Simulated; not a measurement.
# Which band structure is which?

PdS₂ and PdTe₂ in single layers of one structure, both calculated with the PBE functional. They differ in one element alone, S and Te, which stand in one column of the periodic table. Each panel has its zero at its own valence-band top.

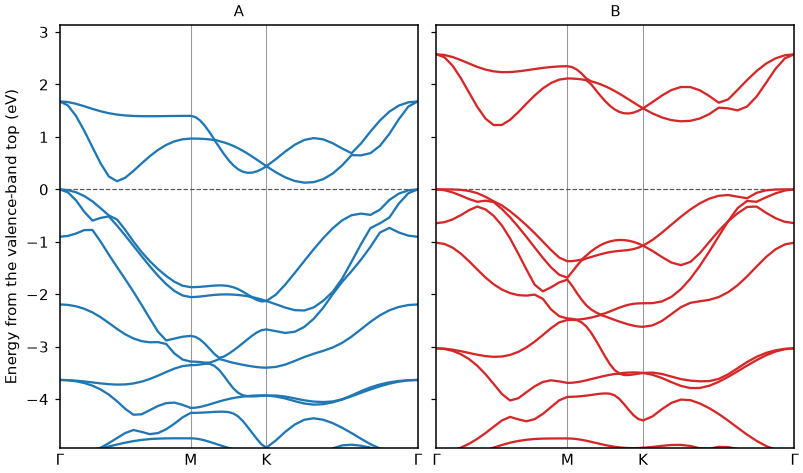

**Which panel shows which compound? The gap falls down the column in these runs.**

A is PdTe₂ and B is PdS₂.

```
compound  a (Å)  gap on the path (eV)      kind  valence top                               conduction bottom
    PdS₂   3.51                  1.23  indirect            Γ  between Γ and M (about 44 % of the way from Γ)
   PdTe₂   3.96                  0.13  indirect            Γ  between K and Γ (about 25 % of the way from K)
```

Both gaps are indirect on this path. Spin–orbit coupling is left out, which matters most for the heaviest of them.

Run times and hardware (SCF, bands and DOS, PBE-D3(BJ), 3 atoms, cutoff 420 eV), on shared hosts:

| formula | k-mesh | hardware | wall time |
| --- | --- | --- | --- |
| PdS2 | 18×18×1 | 2 threads of Intel Xeon at 2.70GHz | 15 s |
| Te2Pd | 12×12×1 | 2 threads of Intel Xeon Platinum 8375C at 2.90GHz (Ice Lake) | 28 s |
